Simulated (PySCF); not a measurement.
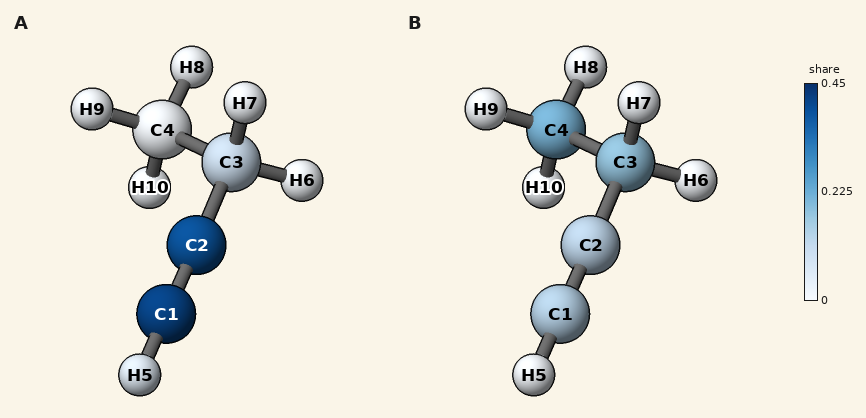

Each panel colours the atoms by their Löwdin share in one orbital (up to four of the largest shares; other atoms are shown as zero). The computed structure is the end point of a PBE0-D3(BJ)/def2-SVP optimisation. No frequency run is at hand to confirm it as a minimum. Method: CAM-B3LYP/def2-SVPD (PySCF 2.14.0).

> The panels show the HOMO, LUMO, in some order. Which is which?

A: HOMO, −9.03 eV; C1 0.41, C2 0.39, C3 0.09, H5 0.04
B: LUMO, 1.30 eV; C4 0.21, C3 0.18, C1 0.13, C2 0.12

Timing: the TDDFT CAM-B3LYP/def2-SVPD run behind this (10 atoms in its input) took 41 s on one thread (processor not recorded).
